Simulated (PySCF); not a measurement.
C$_{4}$H$_{6}$ (Cyclobutene)

```yaml
atoms:
  - { symbol: C, position_ang: [1.0618, 0.3729, -0.2427] }
  - { symbol: C, position_ang: [-0.0217, 1.1337, -0.0242] }
  - { symbol: C, position_ang: [-0.9355, -0.0441, 0.2118] }
  - { symbol: C, position_ang: [0.3225, -0.9280, -0.0421] }
  - { symbol: H, position_ang: [2.1053, 0.5979, -0.4810] }
  - { symbol: H, position_ang: [-0.1950, 2.2136, -0.0165] }
  - { symbol: H, position_ang: [-1.3641, -0.1254, 1.2248] }
  - { symbol: H, position_ang: [-1.7510, -0.1747, -0.5192] }
  - { symbol: H, position_ang: [0.2579, -1.5853, -0.9255] }
  - { symbol: H, position_ang: [0.6445, -1.5372, 0.8191] }
```

Geometry: PBE0-D3(BJ)/def2-SVP.

All numbers below come from PySCF, PBE0/pcSseg-1, SCF density, gas phase, non-relativistic.

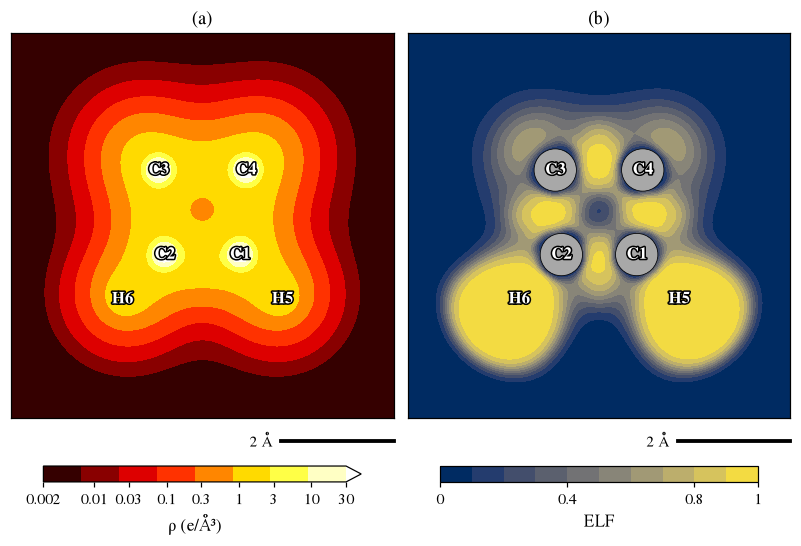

Figure 1. (a) total electron density; (b) electron localisation function on the plane of atoms C2, C1 and H5. Grey discs cover the atomic cores in the ELF map.

### Describe what can be read from this map.

Atoms in the plane: C and H.
C–C (1.34 Å): ρ is about 2.3 e/Å³ halfway; the ELF peaks at about 0.90 between the atoms (a short, multiple covalent bond).
C–H (1.09 Å): ρ is about 2 e/Å³ halfway; the ELF climbs to about 1 towards the hydrogen, as it does in any bond to H: a covalent bond by its length.
C–C (1.51 Å): ρ is about 1.7 e/Å³ halfway; the ELF peaks at about 0.95 between the atoms; localised, covalent bonding.

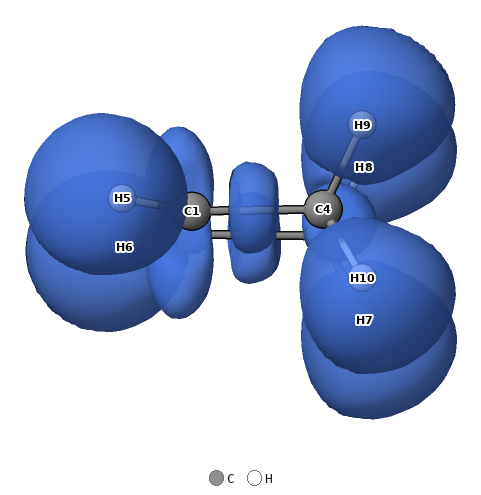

Figure 2. Isosurface of the electron localisation function at 0.8 (blue), seen from one side. Core shells and regions of very low density are left out.

### What do the ELF domains correspond to?

The ELF exceeds this value in four regions between bonded C–C atoms (shared pairs) and six regions around hydrogen nuclei.

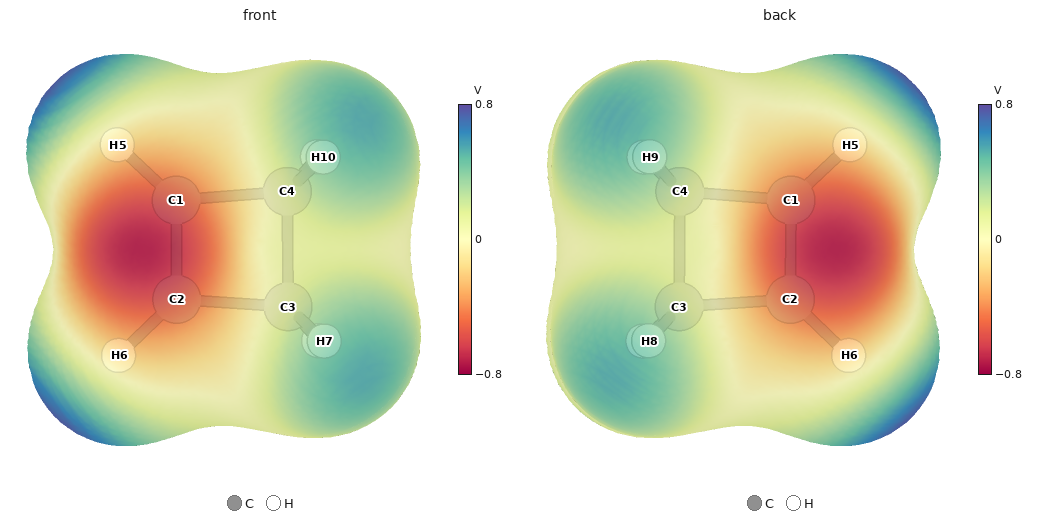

Figure 3. The electrostatic potential painted on the density surface at 0.002 e/bohr³, seen from the front and from behind; the colour scale runs from red (negative) to blue (positive).

### Where is the surface potential most negative and most positive?

The most negative region (about −0.7 V) lies over the π face of C1 and C2, the most positive (about +0.7 V) over H5 and H6.

### What dipole moment does the calculation give?

Its dipole moment is 0.19 D.

Run time: the PBE0/pcSseg-1 NMR shielding run behind this (10 atoms in its input) needed 6.9 s of wall time on one thread of Arm Neoverse V1, with a peak memory of 0.47 GiB. The host was shared, so the time is rough.
